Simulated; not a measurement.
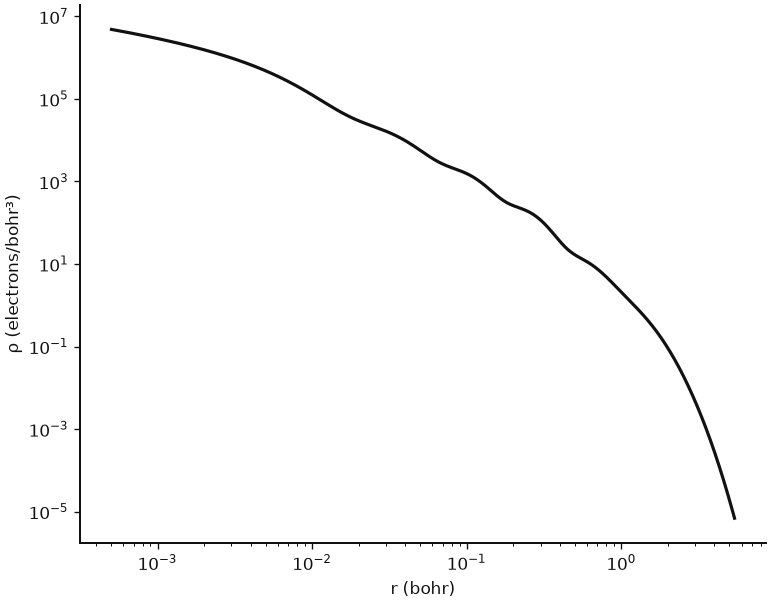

System: Fm²⁺ (Z = 100, 98 electrons), configuration [Rn] 5f12 (5f5/2: 6, 5f7/2: 6). Method: Dirac Kohn-Sham, BLYP, spin-unpolarised, spherical densities, finite nucleus; computed with the in-house radial solver.

The plot shows the electron density ρ(r) on a logarithmic scale.

> Read the plot.

The density falls from 4.8×10⁶ electrons/bohr³ at the inner end (r = 0.00050 bohr) to 0.001 at r = 3.54 bohr, a common measure of the size of an atom or ion. The steps in the slope mark the shells; the radial density has its minima at 0.016, 0.065 and 0.18 bohr.

Cost: the run behind this needed 0.19 s of wall time on one thread (processor not recorded).
